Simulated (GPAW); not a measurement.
# AlClOF: property calculation

The run: property calculation of AlClOF, multiplicity 2. Method and program: r2SCAN/plane waves, UKS, scalar-relativistic datasets (GPAW 26.7.0).

The geometry comes from this level: PBE0-D4/def2-TZVP.

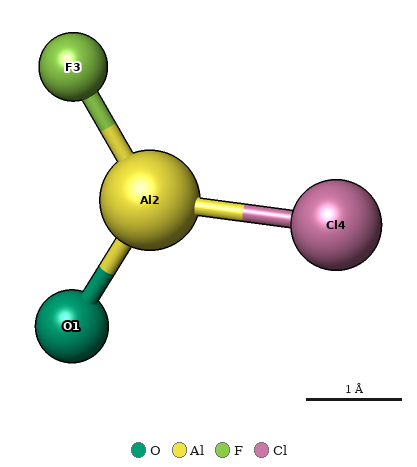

Figure 1. The structure (ball-and-stick view, seen at an oblique angle; atoms are numbered from 1 in the order of the input). Sticks mark near contacts. Bond lengths as drawn: Al–Cl 2.06 Å, Al–F 1.63 Å and Al–O 1.72 Å.

**Input file (mol.py)**
```python
import numpy as np
from ase import Atoms
from ase.units import Bohr, Debye
from gpaw import GPAW, PW

# Structure
positions_bohr = np.array(
              [[  1.877065,   1.118151,   2.446817],
               [  0.116974,  -0.179902,   0.031558],
               [  0.525533,  -3.158110,  -0.659325],
               [ -2.414503,   2.105911,  -1.857412]])
molecule = Atoms('OAlFCl', positions=positions_bohr * Bohr)
molecule.center(vacuum=4.5)
molecule.set_initial_magnetic_moments([0.25, 0.25, 0.25, 0.25])

# GPAW settings
gpaw_calc = GPAW(mode={'name': 'pw', 'ecut': 500},
                 xc='MGGA_X_R2SCAN+MGGA_C_R2SCAN',
                 occupations={'name': 'fermi-dirac', 'width': 0.01, 'fixmagmom': True},
                 mixer={'name': 'pulay', 'beta': 0.1, 'nmaxold': 5, 'weight': 1.0},
                 maxiter=100,
                 symmetry='off',
                 txt='-')
molecule.calc = gpaw_calc

energy = molecule.get_potential_energy()
print(f'Energy                  {energy:.5f} eV')
forces = molecule.get_forces()
print('Forces (eV/Ang)')
for symbol, f in zip(molecule.symbols, forces):
    print(f'{symbol:2} {f[0]:9.4f} {f[1]:9.4f} {f[2]:9.4f}')
dipole = molecule.get_dipole_moment() / Debye
print(f'Dipole: {np.linalg.norm(dipole):.3f} D')
print('Moments:', molecule.get_magnetic_moments().round(3))
```

Launch command:
```bash
python3 -u mol.py | tee mol.out
```

**The program's output**
```
__  _  _
 | _ |_)|_||  |
 |__||  | ||/\| - 26.7.0

units:  Angstrom and eV
cores:  1
OpenMP: False

Versions:
  Python: 3.12.14
  ASE:    3.29.0
  Numpy:  2.5.5
  Scipy:  1.18.1
  Libxc:  7.0.0

Input parameters:
  mode=PW(ecut=500),
  maxiter=100,
  mixer=Pulay(name='pulay', nmaxold=5, beta=0.1, weight=1.0, sigma=0.015, g_ss=None),
  occupations=Occupations(name='fermi-dirac', width=0.01, fixmagmom=True),
  symmetry=Symmetry(point_group=False, time_reversal=False),
  xc=XC(name='MGGA_X_R2SCAN+MGGA_C_R2SCAN')

Diagonalizing LCAO Hamiltonian
Converting LCAO to pw mode
        .---------------------------.
       /|                           |
      / |                           |
     /  |                           |
    /   |                           |
   /    |                           |
  /     |                           |
 *      |                           |
 |      |                           |
 |      |             O             |
 |      |                           |
 |      |        ClAl               |
 |      |          F                |
 |      |                           |
 |      .---------------------------.
 |     /                           /
 |    /                           /
 |   /                           /
 |  /                           /
 | /                           /
 |/                           /
 *---------------------------*

Atoms  # Å, Bohr magnetons
|   | symbol |        x |        y |        z |    initial magnetic moments |
|---|--------|----------|----------|----------|-----------------------------|
| 0 |      O | 6.771000 | 6.762900 | 6.777700 | ( 0.0000,  0.0000,  0.2500) |
| 1 |     Al | 5.839600 | 6.076000 | 5.499600 | ( 0.0000,  0.0000,  0.2500) |
| 2 |      F | 6.055800 | 4.500000 | 5.134000 | ( 0.0000,  0.0000,  0.2500) |
| 3 |     Cl | 4.500000 | 7.285600 | 4.500000 | ( 0.0000,  0.0000,  0.2500) |

Unit cell  # Å
| periodic |         x |         y |         z |   lengths |    angles |
|----------|-----------|-----------|-----------|-----------|-----------|
|       no | 11.271000 |  0.000000 |  0.000000 | 11.271000 | 90.000000 |
|       no |  0.000000 | 11.785600 |  0.000000 | 11.785600 | 90.000000 |
|       no |  0.000000 |  0.000000 | 11.277700 | 11.277700 | 90.000000 |

Number of symmetries: 1
Symmetry operations  # r_c * U_cc + t_c -> r_c
|   | kind |            matrix            |
|---|------|------------------------------|
| 0 |  E   |  1, 0, 0,  0, 1, 0,  0, 0, 1 |

BZ-sampling:
  Number of BZ points: 1
  Number of IBZ points: 1

  Monkhorst-Pack size: [1, 1, 1]
  Monkhorst-Pack shift: [0, 0, 0]

K-points  # in reciprocal-cell coordinates
|   |                                coordinates |     weight |
|---|--------------------------------------------|------------|
| 0 | (  0.00000000,   0.00000000,   0.00000000) | 1.00000000 |

Plane wave coefficients: 19014
Cutoff: 500.0 eV

Spin-components: 2 (collinear spins)
Bands:           16
Projectors:      20
Spin-degeneracy: 1
Datatype:        float64

  Storage: CPU
  Wave functions: 9_735_168 bytes (9_735_168 per core)
  Projectors: 10_039_392 bytes (10_039_392 per core)

Parallelization:
  kpt:    1
  domain: 1
  band:   1

Density:
  Valence electrons: 23.0
  Components: 2
  Grid points: [60 63 60]
  Charge: 0.0  # |e|

Potential:
  Grid points: [60 63 60]

species:
  O:
    name:    Oxygen
    Z:       8.0
    valence: 6
    core:    2
    charge:  0.0  # [|e|]
    file:    O.PBE.gz
    compensation charges:
      type: gauss
      rc: 0.21  # [Å]
      lmax: 2
    cutoffs:
      filter: 1.17  # [Å]
      core: 0.83  # [Å]
    projectors
    | kind |    occ | energy [eV] | rcut [Å] |
    |------|--------|-------------|----------|
    |   2s |  2.000 |     -23.961 |    0.688 |
    |   2p |  4.000 |      -9.029 |    0.598 |
    |    s |        |       3.251 |    0.688 |
    |    p |        |      18.182 |    0.598 |
    |    d |        |       0.000 |    0.619 |

    Using partial waves for O as LCAO basis

  Al:
    name:    Aluminium
    Z:       13.0
    valence: 3
    core:    10
    charge:  0.0  # [|e|]
    file:    Al.PBE.gz
    compensation charges:
      type: gauss
      rc: 0.34  # [Å]
      lmax: 2
    cutoffs:
      filter: 1.91  # [Å]
      core: 2.36  # [Å]
    projectors
    | kind |    occ | energy [eV] | rcut [Å] |
    |------|--------|-------------|----------|
    |   3s |  2.000 |      -7.753 |    1.085 |
    |   3p |  1.000 |      -2.712 |    1.085 |
    |    s |        |      19.459 |    1.085 |
    |    p |        |      24.499 |    1.085 |
    |    d |        |       0.000 |    1.085 |

    Using partial waves for Al as LCAO basis

  F:
    name:    Fluorine
    Z:       9.0
    valence: 7
    core:    2
    charge:  0.0  # [|e|]
    file:    F.PBE.gz
    compensation charges:
      type: gauss
      rc: 0.20  # [Å]
      lmax: 2
    cutoffs:
      filter: 1.14  # [Å]
      core: 0.74  # [Å]
    projectors
    | kind |    occ | energy [eV] | rcut [Å] |
    |------|--------|-------------|----------|
    |   2s |  2.000 |     -29.898 |    0.635 |
    |   2p |  5.000 |     -11.110 |    0.635 |
    |    s |        |      -2.687 |    0.635 |
    |    p |        |      16.102 |    0.635 |
    |    d |        |       0.000 |    0.635 |

    Using partial waves for F as LCAO basis

  Cl:
    name:    Chlorine
    Z:       17.0
    valence: 7
    core:    10
    charge:  0.0  # [|e|]
    file:    Cl.PBE.gz
    compensation charges:
      type: gauss
      rc: 0.25  # [Å]
      lmax: 2
    cutoffs:
      filter: 1.40  # [Å]
      core: 1.49  # [Å]
    projectors
    | kind |    occ | energy [eV] | rcut [Å] |
    |------|--------|-------------|----------|
    |   3s |  2.000 |     -20.689 |    0.794 |
    |   3p |  5.000 |      -8.594 |    0.794 |
    |    s |        |       6.523 |    0.794 |
    |    p |        |      18.617 |    0.794 |
    |    d |        |       0.000 |    0.794 |

    Using partial waves for Cl as LCAO basis

Reference energy: -23913.305747  # eV

eigensolver:
  PPCG
  Converge bands: occupied
  niter=2

density mixing:
  Pulay-Mixer
  Linear mixing parameters: 0.1
  Old densities: 5
  No metric

occupation numbers:
  Fixed magnetic moment: 1.000
  Fermi-Dirac:
    width: 0.0100  # eV

poisson solver:
  ecut: 4000.0  # eV

xc functional:
  name: MGGA_X_R2SCAN+MGGA_C_R2SCAN with 2 nearest neighbor stencil

Initialization done in: 15.203 s

convergence criteria:
- Maximum [total energy] change in last 3 cyles: 0.0005 eV / valence electron
- Maximum integral of absolute [dens]ity change: 0.0001 electrons / valence electron
- Maximum integral of absolute [eigenst]ate change: 4e-08 eV^2 / valence electron
maximum number of iterations: 100

SCF iterations
|iter     |     time |      energy | eigst |  dens |  magmom |
|---------|----------|-------------|-------|-------|---------|
|iter:   1| 00:00:23 |  -38.094671 | -0.16 |       |  +0.9886|
|iter:   2| 00:00:38 |  -27.161520 | -1.25 | -0.63 |  +0.9897|
|iter:   3| 00:00:54 |  -27.048182 | -1.82 | -0.75 |  +0.9905|
|iter:   4| 00:01:10 |  -26.913939 | -0.89 | -0.79 |  +0.9943|
|iter:   5| 00:01:30 |  -27.086973 | -2.29 | -1.05 |  +0.9958|
|iter:   6| 00:01:48 |  -27.494384 | -1.67 | -1.17 |  +1.0002|
|iter:   7| 00:02:02 |  -27.493377 | -3.17 | -1.84 |  +1.0003|
|iter:   8| 00:02:16 |  -27.494921c| -3.08 | -1.95 |  +1.0003|
|iter:   9| 00:02:32 |  -27.494842c| -4.09 | -2.30 |  +1.0002|
|iter:  10| 00:02:48 |  -27.495170c| -4.53 | -2.49 |  +1.0001|
|iter:  11| 00:03:03 |  -27.495130c| -4.46 | -2.71 |  +1.0000|
|iter:  12| 00:03:20 |  -27.495135c| -5.52 | -3.13 |  +1.0000|
|iter:  13| 00:03:37 |  -27.495139c| -6.29 | -3.22 |  +1.0000|
|iter:  14| 00:03:53 |  -27.495162c| -5.65 | -3.27 |  +1.0000|
|iter:  15| 00:04:08 |  -27.495162c| -6.50 | -3.44 |  +1.0000|
|iter:  16| 00:04:26 |  -27.495165c| -6.77 | -3.52 |  +1.0000|
|iter:  17| 00:04:42 |  -27.495169c| -6.31 | -3.57 |  +1.0000|
|iter:  18| 00:04:58 |  -27.495171c| -6.55 | -3.66 |  +1.0000|
|iter:  19| 00:05:15 |  -27.495175c| -6.48 | -3.83 |  +1.0000|
|iter:  20| 00:05:29 |  -27.495176c| -6.89 | -3.86 |  +1.0000|
|iter:  21| 00:05:45 |  -27.495180c| -6.23 | -3.90 |  +1.0000|
|iter:  22| 00:06:02 |  -27.495181c| -7.06 | -3.93 |  +1.0000|
|iter:  23| 00:06:16 |  -27.495180c| -7.52c| -3.97 |  +1.0000|
|iter:  24| 00:06:31 |  -27.495181c| -7.12 | -3.97 |  +1.0000|
|iter:  25| 00:06:44 |  -27.495182c| -7.48c| -4.06c|  +1.0000|

Converged in 25 steps
SCF loop duration: 388.829 s (15.553 s/step)
Energy contributions relative to reference atoms: (reference = -23913.305747)

Energy contributions:
  Kinetic:          15.599802
  Coulomb:         -13.368897
  Zero:              0.144343
  External:          0.000000
  Xc:              -29.870430
  Entropy:          -0.000000
  Spinorbit:         0.000000
  ----------------------------
  Free energy:     -27.495182
  Extrapolated:    -27.495182

dipole moment: (-0.094798, 0.027840, -0.094481)  # |e|*Ang

Total magnetic moment: (0.000000, 0.000000, 1.000000)

Local magnetic moments
|        x |        y |         z |
|----------|----------|-----------|
| 0.000000 | 0.000000 |  0.540891 |  # O    0
| 0.000000 | 0.000000 | -0.009494 |  # Al   1
| 0.000000 | 0.000000 |  0.007353 |  # F    2
| 0.000000 | 0.000000 |  0.012810 |  # Cl   3

Fermi levels: -6.159, -7.536
Eigenvalues  # (at kpt = [0.000, 0.000, 0.000])
| band index |      eig [eV] | occ [0-1] |      eig [eV] | occ [0-1] |
|------------|---------------|-----------|---------------|-----------|
|          0 |       -30.635 |     1.000 |       -30.615 |     1.000 |
|        ... |               |           |               |           |
|          4 |       -10.985 |     1.000 |       -10.615 |     1.000 |
|          5 |       -10.514 |     1.000 |       -10.504 |     1.000 |
|          6 |       -10.441 |     1.000 |       -10.317 |     1.000 |
|          7 |       -10.219 |     1.000 |        -9.002 |     1.000 |
|          8 |        -9.476 |     1.000 |        -8.825 |     1.000 |
|          9 |        -8.917 |     1.000 |        -8.579 |     1.000 |
|         10 |        -8.585 |     1.000 |        -7.979 |     1.000 |
|         11 |        -8.526 |     1.000 |        -5.711 |     0.000 |
|         12 |        -1.474 |     0.000 |        -1.408 |     0.000 |
|         13 |        -0.486 |     0.000 |        -0.457 |     0.000 |
|         14 |         0.443 |     0.000 |         0.450 |     0.000 |
|         15 |         1.122 |     0.000 |         1.193 |     0.000 |

Gap: 2.268 eV
Transition (v -> c):
  (s=1, k=0, n=10, [0.00, 0.00, 0.00]) -> (s=1, k=0, n=11, [0.00, 0.00, 0.00])
No difference between direct/indirect transitions
vacuum-level: 0.380  # V
Energy                  -27.49518 eV

Forces  # eV/Ang
|        x |        y |        z |
|----------|----------|----------|
|  0.06303 | -0.02402 |  0.09463 |  # O    0
| -0.09245 |  0.27167 |  0.00442 |  # Al   1
| -0.05688 | -0.37520 | -0.19677 |  # F    2
| -0.00739 |  0.01199 |  0.00180 |  # Cl   3

Force computation time: 1.676  # s
Forces (eV/Ang)
O     0.0630   -0.0240    0.0946
Al   -0.0924    0.2717    0.0044
F    -0.0569   -0.3752   -0.1968
Cl   -0.0074    0.0120    0.0018
Dipole: 0.657 D
Moments: [ 0.541 -0.009  0.007  0.013]
```

**Results in brief**

| quantity | value |
| --- | --- |
| outcome | converged |
| energy relative to the program's reference atoms | −27.4952 eV |
| largest force | 0.427 eV/Å |
| dipole moment | 0.66 D |
| hardware | 1 thread of AMD EPYC (Zen 3), 189 GiB of memory available, shared host |
| wall time | 6.8 min |
| peak memory | 0.83 GiB |
